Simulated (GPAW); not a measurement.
**ZnAg (Pm-3m): the Ag L₃ absorption edge**

What does one-electron theory with a core hole give for the Ag L₃ edge of ZnAg (Pm-3m)?

Calculated with GPAW 26.7.0; X-ray absorption from dipole matrix elements to empty bands, plane-wave PAW LDA.

## Step 1: The structure

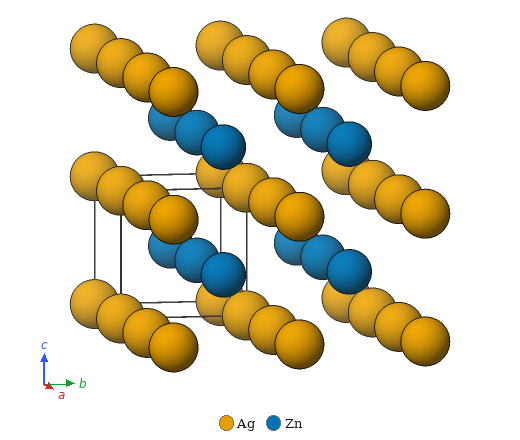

Start, viewed slightly off an axis; silver orange, zinc blue. 3×2×2 cells are drawn. Some periodic images of atoms are drawn too.

As a file:

```xyz
2
Lattice="3.1560 0.0000 0.0000 0.0000 3.1560 0.0000 0.0000 0.0000 3.1560" Properties=species:S:1:pos:R:3 pbc="T T T"
Ag    0.0000    0.0000    0.0000
Zn    1.5780    1.5780    1.5780
```

## Step 2: Ground state of the crystal

The ground state comes first: it tells whether the system has a gap, which decides how the excited electron is treated.

Input file scf.py:

```python
import numpy as np
from ase import Atoms
from ase.parallel import parprint, paropen
from gpaw import GPAW, PW, FermiDirac, Mixer, MixerDif, setup_paths
from gpaw.test import gen
setup_paths.insert(0, '.')
gen('Ag', name='nch2p', xcname='LDA', corehole=(2, 1, 0), write_xml=True)
from gpaw.mpi import world
world.barrier()

atoms = Atoms('AgZn',
    cell=[[3.156, 0, 0],
     [0, 3.156, 0],
     [0, 0, 3.156]],
    scaled_positions=[[0, 0, 0],
     [0.5, 0.5, 0.5]],
    pbc=True)
atoms.calc = calc = GPAW(legacy_gpaw=True, mode=PW(430), xc='LDA', setups={0: 'nch2p'},
    kpts={'size': (8, 8, 8), 'gamma': True}, occupations=FermiDirac(0.05),
    charge=0, mixer=Mixer(0.1, 5, 50), maxiter=150,
    convergence={'density': 0.0001}, txt='scf.txt')
energy = atoms.get_potential_energy() + calc.get_reference_energy()
ef = calc.get_fermi_level()
out = dict(energy=energy, fermi=ef, forces=atoms.get_forces().tolist())
parprint(f'all-electron energy {energy:.4f} eV, Fermi level {ef:.4f} eV')
ev = np.array([[calc.get_eigenvalues(k, s) for k in range(len(calc.get_ibz_k_points()))] for s in range(calc.get_number_of_spins())])
out['homo'], out['lumo'], out['counts'] = ev[ev < ef].max(), ev[ev > ef].min(), sorted(set((ev < ef).sum((0, 2)).tolist()))
out['filled'] = (ev[:, 0] < ef).sum(1).tolist()
import json
with paropen('out.json', 'w') as f:
    json.dump(out, f)
```

Launch:

```sh
$ OMP_NUM_THREADS=1 mpirun -n 4 gpaw python scf.py
```

Numbers of over 12 decimals in the logs are rounded to 6 here.

What it wrote:

```text
Input parameters:
  convergence: {density: 0.0001}
  kpts: {gamma: True,
         size: (8, 8, 8)}
  maxiter: 150
  mixer: {backend: pulay,
          beta: 0.1,
          method: separate,
          nmaxold: 5,
          weight: 50}
  mode: {ecut: 430.0,
         name: pw}
  occupations: {fixmagmom: False,
                name: fermi-dirac,
                width: 0.05}
  setups: {0: nch2p}

Initialize ...

[... PAW data sets ...]

Reference energy: -193252.433957  # eV

Spin-paired calculation

[... convergence settings ...]
Symmetries present (total): 48
  [... symmetry matrices ...]

512 k-points: 8 x 8 x 8 Monkhorst-Pack grid + [1/16,1/16,1/16]
35 k-points in the irreducible part of the Brillouin zone
       k-points in crystal coordinates                weights
   0:     0.00000000    0.00000000    0.00000000          1/512
   1:     0.12500000    0.00000000    0.00000000          6/512
   2:     0.12500000    0.12500000    0.00000000         12/512
   3:     0.12500000    0.12500000    0.12500000          8/512
   4:     0.25000000    0.00000000    0.00000000          6/512
   5:     0.25000000    0.12500000    0.00000000         24/512
   6:     0.25000000    0.12500000    0.12500000         24/512
   7:     0.25000000    0.25000000    0.00000000         12/512
   8:     0.25000000    0.25000000    0.12500000         24/512
   9:     0.25000000    0.25000000    0.25000000          8/512
          ...
  34:     0.50000000    0.50000000    0.50000000          1/512

Wave functions: Plane wave expansion
  Cutoff energy: 430.000 eV
  Number of coefficients (min, max): 619, 651
  Pulay-stress correction: 0.000000 eV/Ang^3 (de/decut=0.000000)
  Using FFTW library
  Wavefunction extrapolation:
    Improved wavefunction reuse through dual PAW basis

Occupation numbers: Fermi-Dirac:
  width: 0.0500  # eV

Eigensolver
   Davidson(niter=2)

Densities:
  Coarse grid: 16*16*16 grid
  Fine grid: 32*32*32 grid
  Total Charge: 0.000000

Density mixing:
  Method: separate
  Backend: pulay
  Linear mixing parameter: 0.1
  old densities: 5
  Width of damping distribution: 1.1
  Damping of long wavelength oscillations: 50

[... Hamiltonian set-up ...]
Number of atoms: 2
Number of atomic orbitals: 21
Number of bands in calculation: 21
Number of valence electrons: 29
Bands to converge: occupied

... initialized

Initializing position-dependent things.

Density initialized from atomic densities
Creating initial wave functions:
  21 bands from LCAO basis set

Positions:
   0 Ag     0.000000    0.000000    0.000000    ( 0.0000,  0.0000,  0.0000)
   1 Zn     1.578000    1.578000    1.578000    ( 0.0000,  0.0000,  0.0000)

Unit cell:
           periodic     x           y           z      points  spacing
  1. axis:    yes    3.156000    0.000000    0.000000    16     0.1973
  2. axis:    yes    0.000000    3.156000    0.000000    16     0.1973
  3. axis:    yes    0.000000    0.000000    3.156000    16     0.1973

  Lengths:   3.156000   3.156000   3.156000
  Angles:   90.000000  90.000000  90.000000

Effective grid spacing dv^(1/3) = 0.1973

iter:   1    -6.383494
iter:   2    -6.228371   -1.51  -1.47
iter:   3    -5.988583   -1.79  -1.52
iter:   4    -6.013207   -3.09  -1.93
iter:   5    -5.969738   -2.24  -1.95
iter:   6    -5.966684   -4.01  -2.54
iter:   7    -5.957818c  -2.80  -2.92
iter:   8    -5.955257c  -3.70  -3.09
iter:   9    -5.957478c  -3.80  -3.52
iter:  10    -5.955131c  -3.82  -3.37
iter:  11    -5.955135c  -5.44  -4.52c
iter:  12    -5.955135c  -6.90  -4.49c
iter:  13    -5.955138c  -7.07  -4.71c
iter:  14    -5.955135c  -6.46  -4.53c
iter:  15    -5.955135c  -8.43c -5.51c

Converged after 15 iterations.

Dipole moment: (-0.000000, 0.000000, 0.000000) |e|*Ang

Energy contributions relative to reference atoms: (reference = -193252.433957)

Kinetic:         -6.646542
Potential:       +6.573685
External:        +0.000000
XC:              -6.051368
Entropy (-ST):   -0.002303
Local:           +0.170242
SIC:             +0.000000
--------------------------
Free energy:     -5.956286
Extrapolated:    -5.955135

Showing only first 2 kpts
 Kpt  Band  Eigenvalues  Occupancy
  0    12      3.34242    2.00000
  0    13      3.34242    2.00000
  0    14     12.85535    0.00000
  0    15     12.85535    0.00000

  1    12      3.20835    2.00000
  1    13      3.32289    2.00000
  1    14     11.09780    0.00000
  1    15     13.28803    0.00000

Fermi level: 7.39822

No gap
No difference between direct/indirect transitions

Forces in eV/Ang:
  0 Ag   -0.00000    0.00000    0.00000
  1 Zn   -0.00000    0.00000    0.00000
Scalar-relativistic atomic LDA calculation for Ag (Silver, Z=47)
Core hole in 2p state (2p occupation: 6.0)
750 radial gridpoints.
|------------------------------------------------|
|------------------------------------------------|
[... the atom generator's iteration count ...]

Energy contributions:
-------------------------
Kinetic:    +5510.000836
XC:          -144.101411
Potential: -10674.873107
-------------------------
Total:      -5308.973682

state      eigenvalue         ekin         rmax
-----------------------------------------------
1s^2.0 :  -928.776947  1179.357643        0.020
2s^2.0 :  -136.824728   242.894140        0.114
2p^6.0 :  -122.903624   232.029195        0.091
3s^2.0 :   -25.066491    67.390895        0.333
3p^6.0 :   -20.478896    62.614659        0.326
3d^10.0:   -13.189680    56.492786        0.273
4s^2.0 :    -3.490816    17.123243        0.822
4p^6.0 :    -2.156374    14.169811        0.875
4d^10.0:    -0.281652     7.720670        1.037
5s^1.0 :    -0.173029     1.452445        2.486
5p^0.0 :    -0.031010     0.511555        3.670
-----------------------------------------------
(units: Bohr and Hartree)

Generating PAW setup
Kinetic energy of the core from tauc = 5480.834994470543
Cutoffs:
rc(s)=2.430
rc(p)=2.510
rc(d)=2.230
rc(vbar)=2.460
rc(comp)=2.370
rc(nct)=2.510

Kinetic energy of the core states: 5346.322821
Charge: 0.0
Core electrons: 30.0
Valence electrons: 17.0
Pseudo-core charge: 0.069447
Shape function alpha=1.780
Pseudo-electron charge 6.189384
state    eigenvalue         norm
--------------------------------
5s(1) :    -0.173029     1.052842
*s    :     0.826971
4p(6) :    -2.156374     0.098157
5p(0) :    -0.031010     1.000632
4d(10):    -0.281652     0.447815
*d    :     0.718348
--------------------------------

Diagonalizing with gridspacing h=0.050

state   all-electron     PAW
-------------------------------
5s:      -0.173029    -0.173164
4p:      -2.156374    -2.156890
4d:      -0.281652    -0.282465
*f:                    0.070818
-------------------------------
all-electron energy -193258.3891 eV, Fermi level 7.3982 eV
```

It took 5.3 s on 4 MPI ranks of Arm Neoverse V2, shared host; peak memory 0.16 GiB; 21 s of CPU time.

The mesh shows no gap, so the system is treated as a metal and the core electron is put at the Fermi level (neutral cell).

## Step 3: Spectrum without a core hole, Ag atom 1

This cheap baseline ignores the attraction of the hole: it shows the absorber's empty states as they are in the ground state. The data set with a hole of occupation 0 only carries the core orbital.

The absorber has 8 Zn at 2.73 Å and 6 Ag at 3.16 Å (cube and octahedron, as in bcc, site symmetry m-3m).

Input file xas.py:

```python
import numpy as np
from ase import Atoms
from ase.parallel import parprint, paropen
from gpaw import GPAW, PW, FermiDirac, Mixer, MixerDif, setup_paths
from gpaw.test import gen
setup_paths.insert(0, '.')
gen('Ag', name='nch2p', xcname='LDA', corehole=(2, 1, 0), write_xml=True)
from gpaw.mpi import world
world.barrier()

atoms = Atoms('AgZn',
    cell=[[3.156, 0, 0],
     [0, 3.156, 0],
     [0, 0, 3.156]],
    scaled_positions=[[0, 0, 0],
     [0.5, 0.5, 0.5]],
    pbc=True)
atoms.calc = calc = GPAW(legacy_gpaw=True, mode=PW(430), xc='LDA', setups={0: 'nch2p'},
    kpts={'size': (11, 11, 11), 'gamma': True}, occupations=FermiDirac(0.1),
    charge=0, mixer=Mixer(0.1, 5, 50), maxiter=150,
    convergence={'density': 0.0001}, txt='scf.txt')
energy = atoms.get_potential_energy() + calc.get_reference_energy()
ef = calc.get_fermi_level()
out = dict(energy=energy, fermi=ef, forces=atoms.get_forces().tolist())
parprint(f'all-electron energy {energy:.4f} eV, Fermi level {ef:.4f} eV')
ev = np.array([[calc.get_eigenvalues(k, s) for k in range(len(calc.get_ibz_k_points()))] for s in range(calc.get_number_of_spins())])
out['homo'], out['lumo'], out['counts'] = ev[ev < ef].max(), ev[ev > ef].min(), sorted(set((ev < ef).sum((0, 2)).tolist()))
out['filled'] = (ev[:, 0] < ef).sum(1).tolist()

from ase.units import Ha
from gpaw.xas import dipole_matrix_elements
nb = int(calc.get_number_of_electrons() / 2) + 22
top = nb
nscf = calc.fixed_density(kpts={'size': (6, 6, 6), 'gamma': True},
    convergence={'eigenstates': 1.0}, txt='nscf.txt')
nscf.diagonalize_full_hamiltonian(nbands=nb)
cell = atoms.cell.array
ops = [cell.T @ U.T @ np.linalg.inv(cell.T) for U in nscf.wfs.kd.symmetry.op_scc]
E = np.arange(-25, 34, 0.1)
fwhm = np.interp(E, [4, 25], [2.4, 3.5])
Y, X, zero, highest = 0, 0, 1e9, 1e9
for spin in range(nscf.get_number_of_spins()):
    wfs = nscf.wfs
    A = dipole_matrix_elements(wfs.setups[0])
    eps = np.zeros((wfs.kd.nibzkpts, nb))
    d = np.zeros((3, A.shape[1], wfs.kd.nibzkpts, nb), complex)
    for kpt in wfs.kpt_u:
        if kpt.s == spin and 0 in kpt.P_ani:
            eps[kpt.k] = kpt.eps_n * Ha
            d[:, :, kpt.k] = (kpt.weight * wfs.nspins / 2) ** 0.5 * np.inner(A, kpt.P_ani[0])
    world.sum(eps)
    world.sum(d)
    T = np.einsum('amkn,bmkn->abkn', d, d.conj()).real
    T = sum(np.einsum('ai,ijkn,bj->abkn', R, T, R) for R in ops) / len(ops)
    empty = eps > ef
    zero, highest = min(zero, eps[empty].min()), min(highest, eps[:, top - 1].min())
    lines = [(eps, T, empty)] if spin == 0 else lines + [(eps, T, empty)]
for eps, T, empty in lines:
    f = np.einsum('aakn->akn', T).reshape(3, -1)
    x = eps.ravel() - zero
    w = np.interp(x, E, fwhm) / 2.35482
    g = np.exp(-0.5 * ((E[:, None] - x) / w) ** 2) / (w * (2 * np.pi) ** 0.5)
    Y = Y + (f * empty.ravel()) @ g.T
    X = X + (f * ~empty.ravel()) @ g.T
out.update(E=E.round(2).tolist(), xas=Y.tolist(), xes=X.tolist(), zero=zero, valid=highest - zero, nk=len(eps), nb=nb)
for i in range(0, len(E), 10):
    parprint(f'{E[i]:7.2f}', *(f'{v:10.3e}' for v in Y[:, i]))
import json
with paropen('out.json', 'w') as f:
    json.dump(out, f)
```

Launch:

```sh
$ OMP_NUM_THREADS=1 mpirun -n 4 gpaw python xas.py
```

What it wrote:

```text
Input parameters:
  convergence: {density: 0.0001}
  kpts: {gamma: True,
         size: (11, 11, 11)}
  maxiter: 150
  mixer: {backend: pulay,
          beta: 0.1,
          method: separate,
          nmaxold: 5,
          weight: 50}
  mode: {ecut: 430.0,
         name: pw}
  occupations: {fixmagmom: False,
                name: fermi-dirac,
                width: 0.1}
  setups: {0: nch2p}

Initialize ...

[...]
*d    :     0.718348
--------------------------------

Diagonalizing with gridspacing h=0.050

state   all-electron     PAW
-------------------------------
5s:      -0.173029    -0.173164
4p:      -2.156374    -2.156890
4d:      -0.281652    -0.282465
*f:                    0.070818
-------------------------------
all-electron energy -193258.3772 eV, Fermi level 7.5652 eV
[...]
32.00  3.878e-06  3.878e-06  3.878e-06
  33.00  3.725e-06  3.725e-06  3.725e-06
[key lines of the parts left out:]
Converged after 13 iterations.
Dipole moment: (0.000000, -0.000000, -0.000000) |e|*Ang
Free energy:     -5.951095
Fermi level: 7.56516
```

Wall time 9 s (4 MPI ranks); peak memory 0.22 GiB; 35 s of CPU time.

The Ag L₃ spectrum, Ag atom 1, no core hole (energy from the lowest empty level; intensity scaled to a mean of 1 over the first 20 eV):

| E (eV) | intensity |
| --- | --- |
| -2.0 | 0.04 |
| -0.5 | 0.40 |
| 1.0 | 0.95 |
| 2.5 | 1.26 |
| 4.0 | 1.19 |
| 5.5 | 1.18 |
| 7.0 | 1.09 |
| 8.5 | 0.89 |
| 10.0 | 0.94 |
| 11.5 | 0.91 |
| 13.0 | 0.74 |
| 14.5 | 0.95 |
| 16.0 | 0.81 |
| 17.5 | 0.88 |
| 19.0 | 1.23 |
| 20.5 | 1.29 |
| 22.0 | 1.22 |
| 23.5 | 1.13 |
| 25.0 | 1.08 |
| 26.5 | 1.07 |
| 28.0 | 1.05 |
| 29.5 | 1.08 |
| 31.0 | 1.06 |

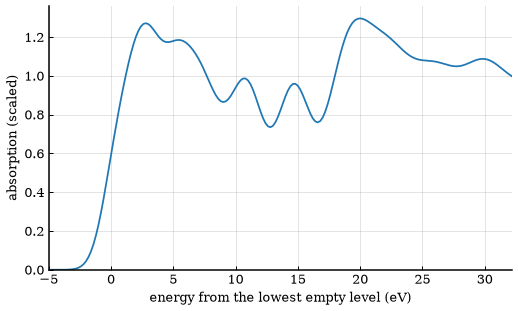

The Ag L₃ edge, Ag atom 1, no core hole: main maxima at 2.8, 20.0 and 29.8 eV.

Main maxima below 30 eV (height): 2.8 eV (1.27), 10.8 eV (0.99), 14.8 eV (0.96), 20.0 eV (1.30) and 29.8 eV (1.09). At an L edge the dipole rule selects empty d and s states; the absorber's d shell is nominally full, so the onset shows only d character mixed into the empty bands.

The same matrix elements for filled bands give the Ag L₃ emission of Ag atom 1 (ground-state approximation; energy from the lowest empty level, largest value 1):

| E (eV) | emission |
| --- | --- |
| -24.0 | 0.00 |
| -22.5 | 0.00 |
| -21.0 | 0.00 |
| -19.5 | 0.00 |
| -18.0 | 0.00 |
| -16.5 | 0.00 |
| -15.0 | 0.00 |
| -13.5 | 0.00 |
| -12.0 | 0.00 |
| -10.5 | 0.00 |
| -9.0 | 0.03 |
| -7.5 | 0.17 |
| -6.0 | 0.70 |
| -4.5 | 0.92 |
| -3.0 | 0.28 |
| -1.5 | 0.07 |
| 0.0 | 0.03 |
| 1.5 | 0.00 |
| 3.0 | 0.00 |

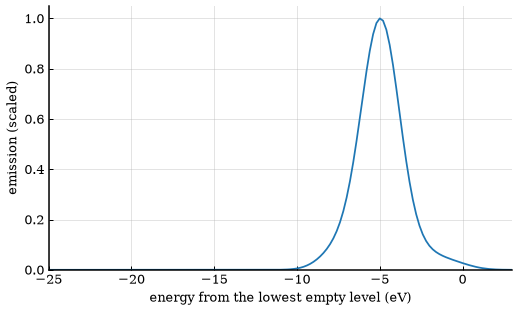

X-ray emission from the filled bands.

Emission maxima: -5.0 eV (1.00).

## Step 4: Reference energy of the supercell

The photon energy needs a difference of total energies, so the cell and mesh of the coming hole run are first run without a hole.

scf.py, as its differences from that of step 2:

```diff
@@ -10,11 +10,27 @@
 
-atoms = Atoms('AgZn',
-    cell=[[3.156, 0, 0],
-     [0, 3.156, 0],
-     [0, 0, 3.156]],
+atoms = Atoms('Ag9Zn9',
+    cell=[[3.156, 0, 6.312],
+     [-6.312, -3.156, 0],
+     [0, -6.312, -3.156]],
     scaled_positions=[[0, 0, 0],
-     [0.5, 0.5, 0.5]],
+     [0.22222222, 0.11111111, 0.44444444],
+     [0.11111111, 0.55555556, 0.22222222],
+     [0.44444444, 0.22222222, 0.88888889],
+     [0.66666667, 0.33333333, 0.33333333],
+     [0.33333333, 0.66666667, 0.66666667],
+     [0.55555556, 0.77777778, 0.11111111],
+     [0.88888889, 0.44444444, 0.77777778],
+     [0.77777778, 0.88888889, 0.55555556],
+     [0.16666667, 0.83333333, 0.83333333],
+     [0.38888889, 0.94444444, 0.27777778],
+     [0.27777778, 0.38888889, 0.05555556],
+     [0.61111111, 0.05555556, 0.72222222],
+     [0.83333333, 0.16666667, 0.16666667],
+     [0.5, 0.5, 0.5],
+     [0.72222222, 0.61111111, 0.94444444],
+     [0.05555556, 0.27777778, 0.61111111],
+     [0.94444444, 0.72222222, 0.38888889]],
     pbc=True)
 atoms.calc = calc = GPAW(legacy_gpaw=True, mode=PW(430), xc='LDA', setups={0: 'nch2p'},
-    kpts={'size': (8, 8, 8), 'gamma': True}, occupations=FermiDirac(0.05),
+    kpts={'size': (3, 3, 3), 'gamma': True}, occupations=FermiDirac(0.1),
     charge=0, mixer=Mixer(0.1, 5, 50), maxiter=150,
```

Launch:

```sh
$ OMP_NUM_THREADS=1 mpirun -n 4 gpaw python scf.py
```

What it wrote:

```text
Input parameters:
  convergence: {density: 0.0001}
  kpts: {gamma: True,
         size: (3, 3, 3)}
  maxiter: 150
  mixer: {backend: pulay,
          beta: 0.1,
          method: separate,
          nmaxold: 5,
          weight: 50}
  mode: {ecut: 430.0,
         name: pw}
  occupations: {fixmagmom: False,
                name: fermi-dirac,
                width: 0.1}
  setups: {0: nch2p}

Initialize ...

[...]
*s    :     0.826971
4p(6) :    -2.156374     0.098157
5p(0) :    -0.031010     1.000632
4d(10):    -0.281652     0.447815
*d    :     0.718348
--------------------------------

Diagonalizing with gridspacing h=0.050

state   all-electron     PAW
-------------------------------
5s:      -0.173029    -0.173164
4p:      -2.156374    -2.156890
4d:      -0.281652    -0.282465
*f:                    0.070818
-------------------------------
all-electron energy -1739325.1489 eV, Fermi level 7.6423 eV
[key lines of the parts left out:]
Converged after 16 iterations.
Dipole moment: (0.000000, 0.000000, 0.000000) |e|*Ang
Free energy:    -53.353414
Fermi level: 7.64231
```

Run time: 64 s. Hardware: 4 MPI ranks; peak memory 0.3 GiB.

Reference energy: -1739325.149 eV with the cores included.

(Part 1 of 2 ends here.)

[Banner, clock and machine lines of the logs are left out without a mark of their own.]

[Logs are printed without paths, hosts, clocks, repeated set-up lines and the standing remarks that a program may print on its own settings, such as how far it seeks lower states.]

[Hosts, paths, dates, database ids (printed as entryN), source tags and the programs' standing remarks are cut or masked in the printed files.]

[Lists of maxima count a maximum above −3 eV only where it reaches 4 % of the highest in the window and stands out from its surroundings by 2 % of it (1.5 % where it reaches 55 %); shoulders and weaker maxima are passed over, and of the rest the first, up to two pre-edge ones and the few strongest are named.]
